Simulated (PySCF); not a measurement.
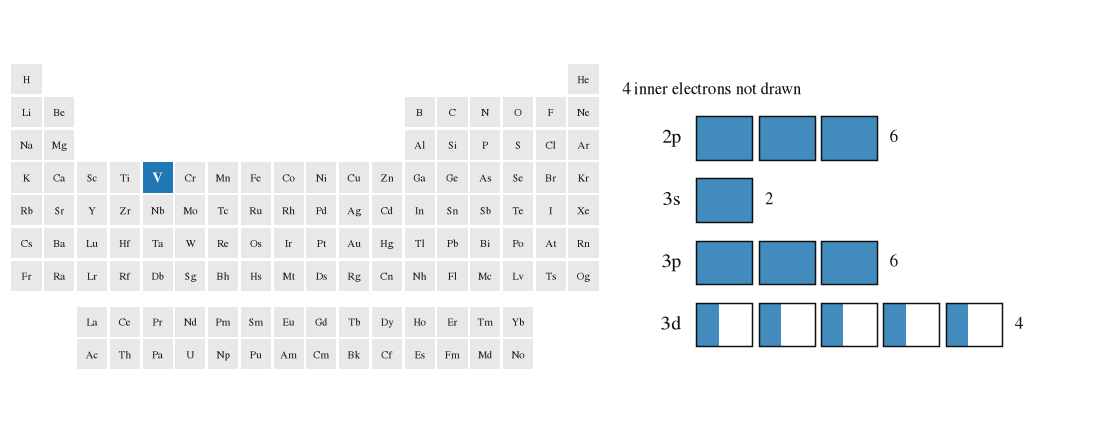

Left, the place of vanadium in the periodic table; right, the outer shells of the nominal configuration: a box for each of the 2l + 1 orbitals, shaded by the share of the shell that is filled, with the electron count at the right.

V⁺: atomic calculation

- system: V⁺, configuration 1s2 2s2 2p6 3s2 3p6 3d4, multiplicity 5.
- method: unrestricted r2SCAN0, def2-TZVPPD, non-relativistic, point nucleus (PySCF)

### Input
```python
from pyscf import gto, scf, dft, mp, cc
import basis_set_exchange as bse
mol = gto.M(atom="V 0 0 0", charge=1, spin=4, symmetry="D2h",
            basis=gto.basis.parse(bse.get_basis("def2-TZVPPD", elements=["V"], fmt="nwchem")))
mf = dft.UKS(mol, xc="HYB_MGGA_XC_R2SCAN0")
mf.irrep_nelec = {'Ag': (4, 3), 'B1g': (1, 0), 'B2g': (1, 0), 'B3g': (1, 0), 'B1u': (2, 2), 'B2u': (2, 2), 'B3u': (2, 2)}
mf.kernel()
```

The script is an equivalent of what the driver set up; the driver started from orbitals of its own, so the log can be shorter than this script's would be, and it computed the properties (radii, ⟨L²⟩, response) afterwards. It held the occupations shell by shell, which the script's counts by irreducible representation don't always enforce.

### Log (extracts)
```
damping factor = 0
level_shift factor = 0
DIIS = <class 'pyscf.scf.diis.CDIIS'>
diis_start_cycle = 1
diis_space = 10
diis_damp = 0
SCF conv_tol = 1e-09
SCF conv_tol_grad = None
number electrons alpha = 13  beta = 9
XC functionals = HYB_MGGA_XC_R2SCAN0
    M. Bursch, H. Neugebauer, S. Ehlert, and S. Grimme.,  J. Chem. Phys. 156, 134105 (2022)
cycle= 1 E= -943.613311115078  delta_E= -0.00473  |g|= 0.0133  |ddm|= 0.0687
cycle= 2 E= -943.613362643257  delta_E= -5.15e-05  |g|= 0.00646  |ddm|= 0.0139
cycle= 3 E= -943.613383027796  delta_E= -2.04e-05  |g|= 0.00395  |ddm|= 0.00967
cycle= 4 E= -943.613400623535  delta_E= -1.76e-05  |g|= 0.0012  |ddm|= 0.00864
cycle= 5 E= -943.61341514753  delta_E= -1.45e-05  |g|= 0.00127  |ddm|= 0.00862
cycle= 6 E= -943.613279297546  delta_E= 0.000136  |g|= 0.00245  |ddm|= 0.0944
cycle= 7 E= -943.613227081922  delta_E= 5.22e-05  |g|= 0.00393  |ddm|= 0.0537
cycle= 8 E= -943.613195328523  delta_E= 3.18e-05  |g|= 0.0105  |ddm|= 0.00396
cycle= 9 E= -943.613174504425  delta_E= 2.08e-05  |g|= 0.00702  |ddm|= 0.0919
cycle= 10 E= -943.613170924473  delta_E= 3.58e-06  |g|= 0.00702  |ddm|= 0.0259
cycle= 11 E= -943.613169447659  delta_E= 1.48e-06  |g|= 0.00762  |ddm|= 0.0123
cycle= 12 E= -943.613175526988  delta_E= -6.08e-06  |g|= 0.0058  |ddm|= 0.0171
cycle= 13 E= -943.613185410673  delta_E= -9.88e-06  |g|= 0.00071  |ddm|= 0.0215
cycle= 14 E= -943.613185572583  delta_E= -1.62e-07  |g|= 3.28e-05  |ddm|= 0.000888
cycle= 15 E= -943.613185571815  delta_E= 7.69e-10  |g|= 5.85e-06  |ddm|= 0.00078
converged SCF energy = -943.613185571815  <S^2> = 6.00067  2S+1 = 5.000268
```

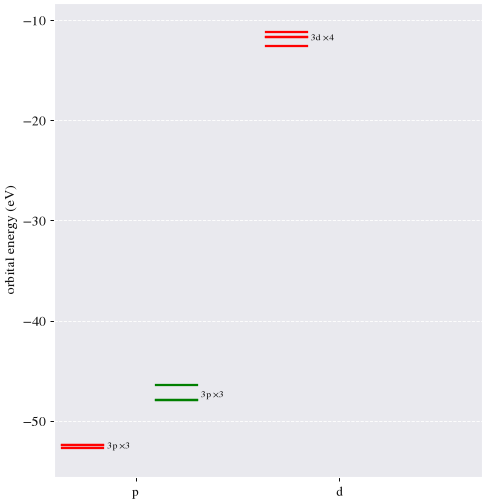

Orbital energies of the mean field, from the top down to −52.7 eV, by angular momentum, α spin at the left of each column and β at the right; ×n counts the orbitals under one label. The highest filled orbital is 3d α at −11.2 eV, the lowest empty one s α at −8.47 eV.

### Results in brief

- outcome: converged
- total energy: −943.613186 hartree
- kinetic energy: 942.192269 hartree
- ⟨S²⟩: 6.001
- ⟨L²⟩: 6.25
- SCF iterations: 15
- hardware: 1 CPU thread, shared host
- CPU time: 5.4 s (integrals apart)
